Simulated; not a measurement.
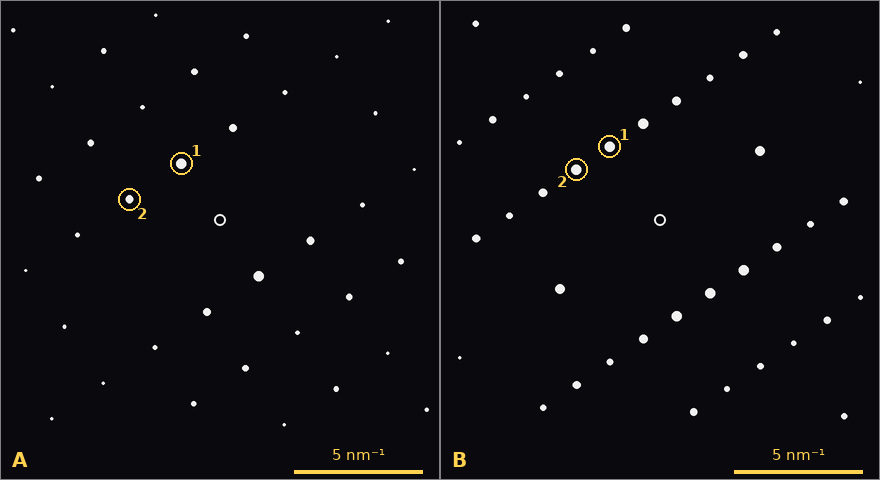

Kinematic electron diffraction patterns (120 kV, B = 0.5 Å², same scale) along [110] of the run's own cell, for the start and the end of one relaxation of BeAs2 with the program, DFT, PAW plane waves, r2scan. k mesh 6×6×5. The start is a generated model structure, and the relaxation ends in the nearest stationary point of its symmetry, not necessarily the ground state. Spot 1 is -1 1 0 and spot 2 is -1 1 1 in both.

Start structure:

```
As Be
1.0
     2.88035    4.98890    0.00000
    -2.88035    4.98890    0.00000
     0.00000    0.00000    6.30589
As Be
6 3
Cartesian
  -1.2509 6.3214 1.3439
  0.9116 5.7337 3.4459
  0.3393 7.9004 5.5478
  0.3393 2.0774 4.9620
  -1.2509 3.6564 2.8600
  0.9116 4.2441 0.7581
  -0.1728 4.9889 2.1018
  -1.3538 2.3448 4.2037
  1.5266 2.6441 6.3057
```

**Which pattern belongs to the start structure, and which to the relaxed one?**

B is the start: its cell gives d(1) = 2.880 Å, d(2) = 2.620 Å and an angle of 24.5°. A is the relaxed structure, with d(1) = 3.736 Å (+29.7 %), d(2) = 2.750 Å (+5.0 %) and 42.6°.

**Name reflections whose intensity changes strongly on relaxation.**

1 -1 2 goes from 50 to 3 % of the strongest spot; 2 -2 0 goes from 16 to 2.3 % of the strongest spot; 2 -2 -2 goes from 28 to 7 % of the strongest spot.

**What did the relaxation do to the structure and the energy?**

The volume changed by +8.4 % to 21.83 Å³ an atom; with the mean shift removed, the atoms moved by up to 0.48 Å relative to the cell; the space group stayed P3_121 (No. 152); the free energy fell by 1200 meV an atom. Relaxed cell: a = 7.471 Å, b = 7.471 Å, c = 4.063 Å, α = 90.00°, β = 90.00°, γ = 60.00°.

Run time: the run behind this (9 atoms in its input) took 14 min of wall time on 2 threads of Arm Neoverse V2. The command was `dft run input.yaml --threads 2 --pin off --max-ram 3584MiB --backend cpu --events-out ev --progress --plain --runs-dir out`. The host was shared with other jobs. The program was a development build.
